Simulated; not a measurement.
# KCl3: a trial structure relaxed, part 2 of 2

Aim: relax KCl3 from this start, BiF3 (D0_3) type (Fm-3m, No. 225), and see where it ends.

DFT PBE, scalar-relativistic, plane waves, PAW.

## Step 4: Changing settings: ecutrho_ratio 6, dispersion d3bj

The input, input.yaml:

```yaml
crystal:
  lattice:
    - [0.0, 3.7969802379, 3.7969802379]
    - [3.7969802379, 0.0, 3.7969802379]
    - [3.7969802379, 3.7969802379, 0.0]
  atoms:
    - { symbol: K, position: [0.0, 0.0, 0.0] }
    - { symbol: Cl, position: [0.5, 0.5, 0.5] }
    - { symbol: Cl, position: [0.25, 0.25, 0.25] }
    - { symbol: Cl, position: [0.75, 0.75, 0.75] }
basis:
  ecutwfc: 420
  ecutrho_ratio: 6
kpoints:
  mp_grid: { grid: [10, 10, 10] }
hamiltonian:
  xc: pbe
  dispersion: d3bj
scf:
  occupations: { method: gaussian, width: 0.1 }
output:
  forces: true
  eigenvalues: true
  stress: true
```

Run with:

```bash
$ dft run input.yaml --threads 1 --pin off --max-ram 2560MiB --backend cpu --events-out ev --progress --plain --runs-dir out
```

The program printed, shortened:

```text
Warning: RAYON_NUM_THREADS=1 ignored (pool sized by the plan → 1); use --threads N
[...]
Pseudopotentials: kind: paw
Pseudopotential: K, paw, valence charge 9, recommended cutoff 420 eV (normal), K.paw
Pseudopotential: Cl, paw, valence charge 7, recommended cutoff 420 eV (normal), Cl.paw
Functional definition: PBE
[...]
Crystal: 4 atoms, lattice volume = 109.483 Å³
[...]
  atom   4  Cl    -0.00000000     0.00000000    -0.00000000
[...]
--- Stress (GPa, compression-positive) ---
       -1.165145       0.000000      -0.000000
       -0.000000      -1.165145      -0.000000
       -0.000000      -0.000000      -1.165145
  P = ⅓ Tr σ = -1.1651 GPa (-11.651 kbar)
--- Band table (eV; the first three rows and the last of 47) ---
  k-point 0: bands = ["-26.1586", "-12.3311", "-11.3289", "-11.2045", "-9.6530", "-9.6530", "-9.6530", "-0.3095", "-0.3095", "-0.3095", "-0.1334", "-0.1334", "-0.1334", "1.3172", "1.3172", "1.3172", "7.8906", "8.9679", "8.9679"]
[...]
```

Wall time 5.2 s (1 thread of Arm Neoverse V1, shared host); peak memory 0.41 GiB.

```tsv
run	ending	energy change	pressure (GPa)	gap (eV)	force (eV/Å)	cycles	time
step 3	converged	0	0.0	0.00	0.00	-	40 s
variant	converged	-197.6 meV/atom (offset of the dispersion model)	-1.2	0.00	0.00	6	5.2 s
```

Changing the numerical grids and dispersion term moves the energy by -197.6 meV/atom, and the pressure goes from 0.0 to -1.2 GPa.

## Step 5: Second relaxation

The input, input.yaml:

```yaml
crystal:
  lattice:
    - [0.0, 3.7969802379, 3.7969802379]
    - [3.7969802379, 0.0, 3.7969802379]
    - [3.7969802379, 3.7969802379, 0.0]
  atoms:
    - { symbol: K, position: [0.0, 0.0, 0.0] }
    - { symbol: Cl, position: [0.5, 0.5, 0.5] }
    - { symbol: Cl, position: [0.25, 0.25, 0.25] }
    - { symbol: Cl, position: [0.75, 0.75, 0.75] }
basis:
  ecutwfc: 420
kpoints:
  mp_grid: { grid: [10, 10, 10] }
hamiltonian:
  xc: pbe
scf:
  occupations: { method: gaussian, width: 0.1 }
output:
  forces: true
  stress: true
  eigenvalues: true
  write_density: true
  write_potential: true
  elf: true
  volumetric_format: npy
relax:
  adjacent_minimum: "off"
  f_tol: 0.01
  max_steps: 80
  cell: { stress_tol: 0.05 }
```

Run with:

```bash
$ dft run input.yaml --threads 1 --pin off --max-ram 2560MiB --backend cpu --events-out ev --progress --plain --runs-dir out
```

The program printed, shortened:

```text
Warning: RAYON_NUM_THREADS=1 ignored (pool sized by the plan → 1); use --threads N
[...]
[... 4 set-up lines as earlier in the session ...]
[...]
Crystal: 4 atoms, lattice volume = 109.483 Å³
[...]
  F+E_penalty+E_count = -4778.25509956 eV   max|allowed force component| = 4.048e-18 eV/Å   (the final SCF, on the basis selected at the relaxed cell)
  cell:  # Å, volume = 109.4826 Å³
    - [0.0, 3.7969802379, 3.7969802379]
    - [3.7969802379, 0.0, 3.7969802379]
    - [3.7969802379, 3.7969802379, 0.0]
  atoms:
    - { symbol: K, position: [0.0, 0.0, 0.0] }
    - { symbol: Cl, position: [0.5, 0.5, 0.5] }
    - { symbol: Cl, position: [0.25, 0.25, 0.25] }
    - { symbol: Cl, position: [0.7500000000000001, 0.7500000000000001, 0.7500000000000001] }
```

Run time: 13 s. Hardware: 1 thread of Arm Neoverse V1, shared host; peak memory 0.39 GiB.

Step by step:

```csv
step,E - E(step 1) (eV/cell),largest force component (eV/Å),pressure (GPa),volume (Å³)
1,0.0000,0.0000,-0.02,109.48
2,0.0000,0.0000,-0.02,109.48
```

Step 1 is the start. Step 2 repeats the geometry before it on a plane-wave basis chosen anew for that cell, so its energy need not be comparable with the rows above.

Lengths and angles in the start's conventional setting:

|  | before | after | change |
| --- | --- | --- | --- |
| a (Å) | 7.594 | 7.594 | 0.0 % |
| b (Å) | 7.594 | 7.594 | 0.0 % |
| c (Å) | 7.594 | 7.594 | 0.0 % |
| volume (Å³/atom) | 27.37 | 27.37 | 0.0 % |
| shortest distance (Å) | 3.288 | 3.288 | 0.0 % |
| space group (0.01 Å) | Fm-3m | Fm-3m | same |

Forces and stress were held to the start's 48 operations: a distortion of lower symmetry was not tested.

The maps below are laid out on this run's own conventional cell (a, b, c = 7.594, 7.594, 7.594 Å).

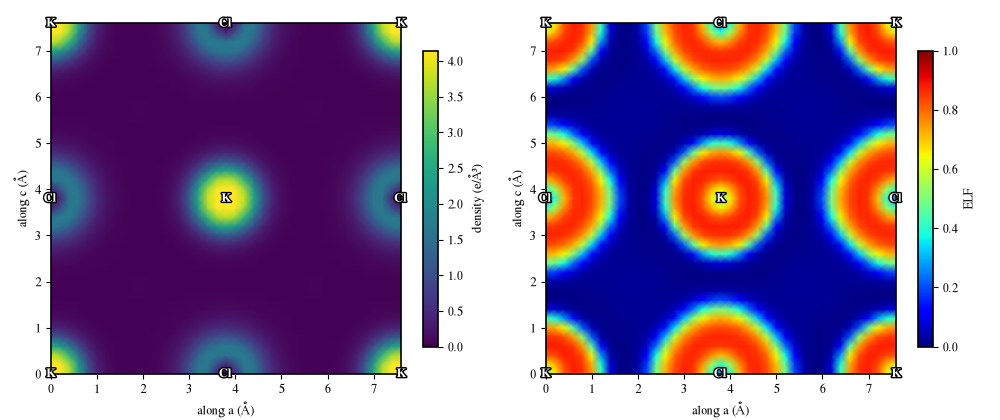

Density (left) and ELF (right) in a lattice plane of the grid's cell (edges 7.59 and 7.59 Å, at 0.000 of the third edge), which holds K and Cl. Only atoms in the plane are labelled. Both are smooth fields of the valence electrons: close to the nuclei they are not physical.

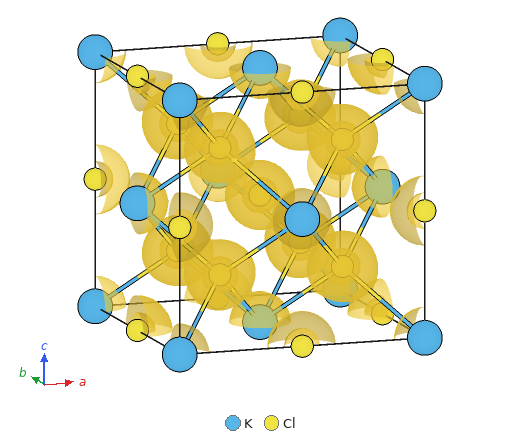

Surface of ELF = 0.82, drawn in one cell.

Outside the cores ELF peaks at 0.88 in the shell around Cl, 0.8 Å from Cl.

## Step 6: Changing settings: mp_grid.grid [12, 12, 12]

Changes to input.yaml since step 5:

```diff
@@ -13,3 +13,3 @@
 kpoints:
-  mp_grid: { grid: [10, 10, 10] }
+  mp_grid: { grid: [12, 12, 12] }
 hamiltonian:
@@ -20,12 +20,3 @@
   forces: true
+  eigenvalues: true
   stress: true
-  eigenvalues: true
-  write_density: true
-  write_potential: true
-  elf: true
-  volumetric_format: npy
-relax:
-  adjacent_minimum: "off"
-  f_tol: 0.01
-  max_steps: 80
-  cell: { stress_tol: 0.05 }
```

Run with:

```bash
$ dft run input.yaml --threads 1 --pin off --max-ram 2560MiB --backend cpu --events-out ev --progress --plain --runs-dir out
```

The program printed, shortened:

```text
Warning: RAYON_NUM_THREADS=1 ignored (pool sized by the plan → 1); use --threads N
[...]
[... 4 set-up lines as earlier in the session ...]
[...]
Crystal: 4 atoms, lattice volume = 109.483 Å³
[...]
  atom   4  Cl    -0.00000000    -0.00000000     0.00000000
[...]
--- Stress (GPa, compression-positive) ---
       -0.017525       0.000000      -0.000000
       -0.000000      -0.017525       0.000000
       -0.000000       0.000000      -0.017525
  P = ⅓ Tr σ = -0.0175 GPa (-0.175 kbar)
--- Band table (eV; the first three rows and the last of 72) ---
  k-point 0: bands = ["-26.1586", "-12.3311", "-11.3290", "-11.2045", "-9.6529", "-9.6529", "-9.6529", "-0.3095", "-0.3095", "-0.3095", "-0.1334", "-0.1334", "-0.1334", "1.3172", "1.3172", "1.3172", "7.8906", "8.9679", "8.9679"]
[...]
```

It took 7.5 s on 1 thread of Arm Neoverse V1, shared host; peak memory 0.4 GiB.

```tsv
run	ending	energy change	pressure (GPa)	gap (eV)	force (eV/Å)	cycles	time
step 5	converged	0	0.0	0.00	0.00	-	13 s
variant	converged	0.0 meV/atom	0.0	0.00	0.00	6	7.5 s
```

Changing the k-point mesh hardly moves the energy: 0.0 meV/atom.

## Step 7: Results

The summary covers parts 1 to 2. Changes of volume or cell count from the first structure of part 1.

Formation energies count from the elements, computed with the same settings in runs not shown here.

| quantity | value |
| --- | --- |
| cell (conventional) | a = 7.594 Å, b = 7.594 Å, c = 7.594 Å, α = 90.00°, β = 90.00°, γ = 90.00° |
| space group | Fm-3m (No. 225) |
| volume | 27.37 Å³/atom |
| gap on the mesh | none (metal) |
| formation energy from the elements | -0.521 eV/atom |

In words: The space group stayed Fm-3m, and from the first guess the volume went from 31.78 to 27.37 Å³/atom. With -0.52 eV/atom it lies under the elements, which doesn't yet make it stable against other compounds of them. The final runs have no spin polarisation, so no magnetic state was tried and one may lie lower.
